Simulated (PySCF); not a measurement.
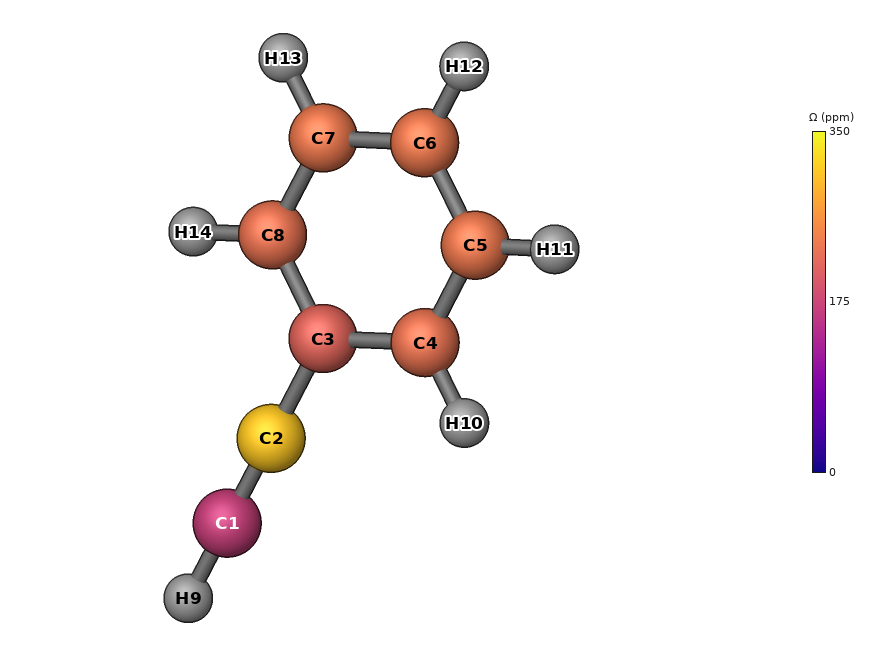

The C atoms are coloured by the span of their shielding tensor. The geometry was computed by an optimisation with PBE0-D3(BJ)/def2-SVP. No frequency run is at hand to confirm it as a minimum. Level of theory: GIAO PBE0/pcSseg-1 NMR shielding, non-relativistic, gas phase (PySCF 2.14.0). Principal shieldings σ11 ≤ σ22 ≤ σ33, span Ω = σ33 − σ11, skew κ = 3(σiso − σ22)/Ω.

Question: Which C atom has the most anisotropic shielding?

Answer: C2, with a span of 310 ppm.

Give the shielding tensors of the C atoms.

| atom | σ11 | σ22 | σ33 | σiso | Ω | κ |
| --- | --- | --- | --- | --- | --- | --- |
| C1 | 36.9 | 47.7 | 207.6 | 97.4 | 170.8 | 0.87 |
| C2 | −10.7 | 3.2 | 299.3 | 97.3 | 309.9 | 0.91 |
| C3 | −45.7 | 47.0 | 169.7 | 57.0 | 215.4 | 0.14 |
| C4, C8 | −63.6 | 30.8 | 167.0 | 44.7 | 230.6 | 0.18 |
| C5, C7 | −60.0 | 36.8 | 176.1 | 51.0 | 236.2 | 0.18 |
| C6 | −59.4 | 33.9 | 176.7 | 50.4 | 236.1 | 0.21 |

Shieldings and span in ppm.

Time and hardware: the PBE0/pcSseg-1 NMR shielding run behind this (14 atoms in its input) took 18 s of wall time on one thread (processor not recorded).
